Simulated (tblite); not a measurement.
Run report: C3H12OSi2, geometry relaxation (part 1 of 3)

The run: geometry relaxation of C3H12OSi2, SMILES CC(C)[SiH2]O[SiH3]. Method and program: GFN2-xTB geometry optimisation, gas phase (tblite 0.8.0).

It belongs to a series of runs on one base structure; here: H on Si replaced by iPr.

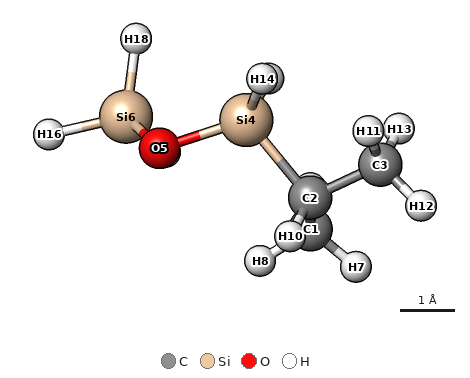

The structure as given in the input (ball-and-stick view, seen at a tilt; atoms are numbered from 1 in the order of the input). Bond lengths as drawn: C–C 1.49 to 1.51 Å, C–H 1.09 to 1.13 Å, C–Si 1.88 Å, H–Si 1.47 to 1.49 Å and O–Si 1.71 to 1.72 Å.

Input file
```
{"job": {"kind": "relax", "xc": "GFN2-xTB", "basis": "xTB"}, "charge": 0, "multiplicity": 1}
C     -0.850100     1.462900    -0.415900
C     -1.179800     0.074000     0.024300
C     -2.239800    -0.606500    -0.808200
Si     0.365400    -0.957800    -0.264500
O      1.578900    -0.600800     0.885400
Si     2.914400     0.014200    -0.014800
H     -1.762200     2.088900    -0.514800
H     -0.201900     1.944300     0.367500
H     -0.252500     1.491300    -1.357200
H     -1.431400     0.012300     1.127900
H     -2.183600    -1.692200    -0.553600
H     -3.269000    -0.235900    -0.574800
H     -1.982900    -0.514100    -1.863400
H     -0.102300    -2.364900    -0.176600
H      0.758900    -0.659200    -1.645000
H      4.063000     0.275600     0.887600
H      2.497700     1.284300    -0.635000
H      3.268600    -1.010100    -1.009900
```

The first line tells a small driver script what to run in tblite; the rest is the geometry in Å.

Hardware: 1 CPU thread, shared host.

Run as:
```bash
OMP_NUM_THREADS=1 python <driver script> task.json out
```

The program's output
```
step      E/eV     max force
  0    -547.94699    2.860
  1    -548.20846    1.894
  2    -548.34278    0.667
  3    -548.39987    0.796
  4    -548.47310    0.637
  5    -548.50776    0.530
  6    -548.57338    0.651
  7    -548.62625    0.601
  8    -548.66854    0.421
  9    -548.70134    0.428
 10    -548.73548    0.490
 11    -548.77659    0.578
 12    -548.82139    0.555
 13    -548.85636    0.327
 14    -548.87652    0.285
 15    -548.89512    0.315
 16    -548.91488    0.314
 17    -548.92673    0.298
 18    -548.93789    0.275
 19    -548.95378    0.352
 20    -548.97194    0.421
 21    -548.98772    0.313
 22    -548.99773    0.160
 23    -549.00389    0.156
 24    -549.00885    0.171
 25    -549.01431    0.170
 26    -549.01939    0.144
 27    -549.02341    0.145
 28    -549.02650    0.137
 29    -549.02921    0.117
 30    -549.03179    0.101
 31    -549.03361    0.090
 32    -549.03483    0.079
 33    -549.03602    0.071
 34    -549.03725    0.069
 35    -549.03857    0.088
 36    -549.03976    0.084
 37    -549.04077    0.071
 38    -549.04168    0.063
 39    -549.04256    0.071
 40    -549.04343    0.066
 41    -549.04432    0.085
 42    -549.04525    0.080
 43    -549.04609    0.049
 44    -549.04672    0.050
 45    -549.04714    0.047
 46    -549.04748    0.045
 47    -549.04783    0.042
 48    -549.04822    0.048
 49    -549.04863    0.056
 50    -549.04907    0.051
 51    -549.04954    0.052
 52    -549.05005    0.055
 53    -549.05056    0.051
 54    -549.05105    0.047
 55    -549.05144    0.042
 56    -549.05176    0.036
 57    -549.05197    0.029
 58    -549.05214    0.027
 59    -549.05231    0.036
 60    -549.05253    0.039
 61    -549.05274    0.030
 62    -549.05292    0.031
 63    -549.05310    0.036
 64    -549.05340    0.069
 65    -549.05394    0.102
 66    -549.05471    0.111
 67    -549.05543    0.072
 68    -549.05585    0.039
 69    -549.05612    0.042
 70    -549.05644    0.052
 71    -549.05687    0.057
 72    -549.05724    0.042
 73    -549.05753    0.045
 74    -549.05784    0.047
 75    -549.05824    0.054
 76    -549.05869    0.052
 77    -549.05907    0.040
 78    -549.05936    0.043
 79    -549.05963    0.043
 80    -549.05996    0.052
 81    -549.06033    0.040
 82    -549.06064    0.037
 83    -549.06088    0.038
 84    -549.06112    0.039
 85    -549.06139    0.037
 86    -549.06170    0.032
 87    -549.06199    0.041
 88    -549.06231    0.041
 89    -549.06275    0.044
 90    -549.06331    0.052
 91    -549.06389    0.045
 92    -549.06440    0.063
 93    -549.06493    0.063
 94    -549.06558    0.060
 95    -549.06664    0.059
 96    -549.06712    0.046
 97    -549.06743    0.040
 98    -549.06762    0.034
 99    -549.06787    0.036
100    -549.06844    0.054
101    -549.06877    0.055
102    -549.06907    0.039
103    -549.06932    0.046
104    -549.06961    0.045
105    -549.06984    0.036
106    -549.06991    0.061
107    -549.07006    0.028
108    -549.07015    0.029
109    -549.07031    0.021
110    -549.07045    0.022
111    -549.07053    0.021
112    -549.07058    0.015
113    -549.07062    0.015
114    -549.07067    0.015
115    -549.07073    0.023
116    -549.07079    0.024
117    -549.07085    0.018
118    -549.07091    0.018
119    -549.07095    0.017
120    -549.07098    0.015
121    -549.07102    0.019
122    -549.07107    0.020
123    -549.07111    0.025
124    -549.07116    0.025
125    -549.07121    0.019
126    -549.07127    0.017
127    -549.07135    0.029
128    -549.07144    0.039
129    -549.07153    0.038
130    -549.07162    0.037
131    -549.07170    0.026
132    -549.07176    0.017
133    -549.07181    0.018
134    -549.07185    0.016
135    -549.07188    0.013
136    -549.07191    0.012
137    -549.07193    0.015
138    -549.07195    0.012
139    -549.07197    0.011
140    -549.07200    0.016
141    -549.07203    0.017
142    -549.07206    0.015
143    -549.07209    0.011
144    -549.07214    0.015
145    -549.07218    0.022
146    -549.07225    0.026
147    -549.07231    0.017
148    -549.07236    0.015
149    -549.07240    0.016
150    -549.07244    0.023
151    -549.07247    0.022
152    -549.07250    0.011
153    -549.07253    0.010
```

Trajectory as extended XYZ (Å, eV, eV/Å), 27 of the 154 frames kept, from step=0 to step=153
```
18
Properties=species:S:1:pos:R:3:forces:R:3 step=0 energy=-547.94699
C    -0.8501    1.4629   -0.4159    0.3370   1.7610   0.4510
C    -1.1798    0.0740    0.0243    0.4760  -0.8120   1.0600
C    -2.2398   -0.6065   -0.8082   -0.7090  -0.6730   0.5400
Si    0.3654   -0.9578   -0.2645    0.4770  -0.6090   1.3570
O     1.5789   -0.6008    0.8854    0.3390   0.2780  -2.8260
Si    2.9144    0.0142   -0.0148   -0.2210  -0.1990   1.1670
H    -1.7622    2.0889   -0.5148    0.5540  -0.2660  -0.1060
H    -0.2019    1.9443    0.3675   -0.5760  -0.2950  -0.6850
H    -0.2525    1.4913   -1.3572   -0.7550  -0.0080   0.5400
H    -1.4314    0.0123    1.1279   -0.0860   0.3800  -1.1680
H    -2.1836   -1.6922   -0.5536   -0.5240   0.7680  -0.3180
H    -3.2690   -0.2359   -0.5748    0.8340  -0.2380  -0.4600
H    -1.9829   -0.5141   -1.8634   -0.3810   0.1230   0.1410
H    -0.1023   -2.3649   -0.1766    0.6350   0.2160   0.1510
H     0.7589   -0.6592   -1.6450    0.0620  -0.1890  -0.0140
H     4.0630    0.2756    0.8876   -0.5680  -0.2080  -0.0790
H     2.4977    1.2843   -0.6350    0.1020  -0.2260   0.0740
H     3.2686   -1.0101   -1.0099    0.0030   0.1980   0.1770
18
Properties=species:S:1:pos:R:3:forces:R:3 step=6 energy=-548.57338
C    -0.8605    1.4934   -0.3757    0.0490   0.3530  -0.1440
C    -1.1538    0.0623    0.0426   -0.1590  -0.1360   0.1610
C    -2.2355   -0.6110   -0.7855   -0.4580  -0.0740  -0.1300
Si    0.3484   -1.0207   -0.2643    0.1610  -0.1670   0.4640
O     1.6315   -0.5986    0.6470    0.0640  -0.0030   0.0440
Si    2.9836    0.0402   -0.0221   -0.1250  -0.1340   0.3980
H    -1.7606    2.0941   -0.5113   -0.0960  -0.0830   0.2130
H    -0.2169    1.9854    0.3628   -0.1810  -0.1300  -0.1680
H    -0.3430    1.5039   -1.3319    0.0710   0.0440  -0.0850
H    -1.4854    0.0789    1.0797    0.0050  -0.0900   0.1410
H    -2.2837   -1.6827   -0.5752    0.0320   0.2020   0.0010
H    -3.2271   -0.2113   -0.6032   -0.1370   0.2270   0.1360
H    -2.0403   -0.4924   -1.8438    0.1270  -0.0100  -0.1640
H     0.0355   -2.4362   -0.1051    0.2090  -0.0530   0.1770
H     0.7456   -0.7327   -1.6210   -0.0330  -0.1280  -0.6180
H     4.0104    0.2376    0.9815   -0.0980  -0.0640   0.2110
H     2.5346    1.2675   -0.6270    0.1140   0.4510  -0.2190
H     3.3083   -0.9717   -0.9887    0.4540  -0.2040  -0.4190
18
Properties=species:S:1:pos:R:3:forces:R:3 step=12 energy=-548.82139
C    -0.9071    1.4917   -0.3869    0.0450  -0.0730   0.1030
C    -1.1737    0.0381    0.0379   -0.0460   0.0910  -0.1000
C    -2.3131   -0.5545   -0.7964    0.1570  -0.0760   0.0070
Si    0.3548   -1.0897   -0.2645   -0.1970   0.2490  -0.4550
O     1.6875   -0.6093    0.5285   -0.1600   0.0530   0.0680
Si    3.0576    0.0466   -0.0349    0.1770   0.0950  -0.3790
H    -1.8289    2.0717   -0.4235   -0.0800  -0.1380  -0.1180
H    -0.2645    1.9912    0.3260    0.2280  -0.0120   0.2200
H    -0.4088    1.5439   -1.3514   -0.1450  -0.0490  -0.1190
H    -1.5214    0.0781    1.0785    0.2280  -0.2020  -0.0600
H    -2.3965   -1.6152   -0.5891   -0.1740  -0.1290   0.1170
H    -3.2743   -0.0798   -0.5884    0.1810   0.0240  -0.1000
H    -2.0717   -0.4729   -1.8534   -0.1480   0.1590  -0.0230
H     0.2621   -2.5117    0.0603   -0.1500   0.0840   0.0940
H     0.6513   -0.9216   -1.7205   -0.1730  -0.1610   0.3440
H     3.8901    0.1656    1.1513    0.0040  -0.0070   0.0040
H     2.6935    1.3401   -0.6558    0.2140  -0.2360   0.1310
H     3.5543   -0.9058   -1.0588    0.0370   0.3280   0.2660
18
Properties=species:S:1:pos:R:3:forces:R:3 step=18 energy=-548.93789
C    -0.9221    1.4852   -0.3753   -0.0780  -0.2090   0.0000
C    -1.1749    0.0202    0.0099    0.0590  -0.0910  -0.0060
C    -2.3427   -0.5378   -0.8078    0.0270   0.1150   0.0690
Si    0.3347   -1.1000   -0.3022    0.0570  -0.0720  -0.1680
O     1.6853   -0.5618    0.4170    0.0090   0.1220  -0.1210
Si    3.1106    0.0559   -0.0406    0.1290   0.1520  -0.0380
H    -1.8760    2.0140   -0.3904    0.0910   0.1190   0.1160
H    -0.2467    1.9629    0.3368   -0.0930  -0.0480  -0.1610
H    -0.4978    1.5545   -1.3781    0.0420  -0.0040   0.1080
H    -1.4575   -0.0052    1.0679   -0.0230   0.0020  -0.0340
H    -2.5137   -1.5881   -0.5690    0.0230   0.1240  -0.1230
H    -3.2563    0.0162   -0.6011   -0.0670   0.0030   0.0580
H    -2.1340   -0.4294   -1.8723   -0.0060  -0.1740   0.0840
H     0.3193   -2.4738    0.1886   -0.2650  -0.0320   0.0660
H     0.5377   -1.0945   -1.7545    0.0170  -0.0380  -0.0570
H     3.8053    0.1162    1.2326    0.1040   0.0090   0.0500
H     2.8663    1.3614   -0.6519    0.0180   0.0660   0.0390
H     3.7537   -0.7898   -1.0508   -0.0440  -0.0430   0.1180
18
Properties=species:S:1:pos:R:3:forces:R:3 step=24 energy=-549.00885
C    -0.9375    1.4498   -0.3681    0.0560   0.0950  -0.0120
C    -1.1672   -0.0173   -0.0107   -0.0260   0.0360  -0.0030
C    -2.3691   -0.5199   -0.8034   -0.0670  -0.0620  -0.0250
Si    0.3406   -1.1265   -0.3656   -0.0760  -0.0200   0.1390
O     1.6857   -0.4725    0.2673    0.0070  -0.0760  -0.1040
Si    3.1718    0.1105   -0.0291   -0.0660   0.0030   0.1150
H    -1.8760    2.0057   -0.3268    0.0370  -0.0210   0.0490
H    -0.2355    1.9206    0.3145    0.0750  -0.0320   0.0260
H    -0.5420    1.5426   -1.3781   -0.0080  -0.0020  -0.0150
H    -1.4105   -0.0751    1.0558   -0.0680   0.0360  -0.0210
H    -2.5891   -1.5589   -0.5801   -0.0180  -0.0680   0.0840
H    -3.2524    0.0789   -0.5840   -0.0200  -0.0390   0.0200
H    -2.1746   -0.4511   -1.8707    0.0140   0.0340  -0.0350
H     0.2137   -2.4373    0.2863    0.0310   0.1080  -0.0740
H     0.4828   -1.2231   -1.8156    0.0830  -0.0740  -0.0920
H     3.8047    0.0981    1.2876   -0.0370   0.0450  -0.0620
H     2.9862    1.4241   -0.6306    0.0390   0.1610   0.0410
H     3.8596   -0.7424   -0.9899    0.0450  -0.1270  -0.0300
18
Properties=species:S:1:pos:R:3:forces:R:3 step=29 energy=-549.02921
C    -0.9344    1.4481   -0.3639   -0.0050  -0.0430   0.0040
C    -1.1772   -0.0223   -0.0248   -0.0260  -0.0210   0.0270
C    -2.3939   -0.5210   -0.8028    0.0170   0.0210  -0.0080
Si    0.3248   -1.1379   -0.3900    0.0430   0.0280  -0.1050
O     1.6973   -0.4647    0.1533   -0.0040   0.0370   0.0270
Si    3.1923    0.1362   -0.0306    0.0150  -0.0430  -0.0980
H    -1.8682    2.0039   -0.2769    0.0380   0.0650  -0.0110
H    -0.2068    1.8958    0.3092    0.0450  -0.0550  -0.0220
H    -0.5675    1.5448   -1.3837   -0.0220   0.0610  -0.0090
H    -1.4271   -0.0810    1.0389    0.0170   0.0040   0.0620
H    -2.6330   -1.5558   -0.5632    0.0660   0.0460   0.0100
H    -3.2639    0.0942   -0.5741   -0.0270  -0.0400  -0.0260
H    -2.1966   -0.4526   -1.8699   -0.0760  -0.0340  -0.0360
H     0.2069   -2.4102    0.3194    0.0240  -0.0350   0.0020
H     0.4795   -1.3164   -1.8412   -0.0350  -0.0150   0.0770
H     3.7780    0.1022    1.3068   -0.0600   0.0390  -0.0070
H     3.0626    1.4851   -0.5933    0.0130  -0.0710   0.0760
H     3.9183   -0.7422   -0.9542   -0.0240   0.0560   0.0380
18
Properties=species:S:1:pos:R:3:forces:R:3 step=35 energy=-549.03857
C    -0.9314    1.4472   -0.3623    0.0100  -0.0420   0.0030
C    -1.1858   -0.0244   -0.0329    0.0220  -0.0070  -0.0480
C    -2.4105   -0.5167   -0.8052    0.0330  -0.0090   0.0120
Si    0.3213   -1.1431   -0.4078   -0.0290   0.0300   0.0070
O     1.6990   -0.4450    0.0903   -0.0510   0.0160  -0.0150
Si    3.2051    0.1387   -0.0390   -0.0430  -0.0150   0.0320
H    -1.8496    2.0237   -0.2429    0.0440   0.0280   0.0370
H    -0.1716    1.8598    0.2975    0.0190   0.0100  -0.0310
H    -0.5938    1.5621   -1.3910   -0.0060  -0.0040   0.0090
H    -1.4256   -0.0877    1.0367    0.0200   0.0070  -0.0670
H    -2.6394   -1.5487   -0.5496   -0.0020  -0.0020  -0.0060
H    -3.2820    0.0972   -0.5760    0.0120  -0.0330   0.0110
H    -2.2349   -0.4636   -1.8785    0.0020  -0.0050   0.0360
H     0.2265   -2.3982    0.3396    0.0150  -0.0050   0.0000
H     0.4575   -1.3827   -1.8482   -0.0350   0.0210   0.0130
H     3.7289    0.1130    1.3194    0.0110  -0.0220   0.0840
H     3.1152    1.5019   -0.5529   -0.0280   0.0420  -0.0500
H     3.9624   -0.7272   -0.9385    0.0060  -0.0120  -0.0280
```

Timing: the GFN2-xTB geometry optimisation behind this (18 atoms in its input) took 3.1 s of wall time on one thread of AMD EPYC, with a peak memory of 0.18 GiB. The machine was shared, so the time is rough.
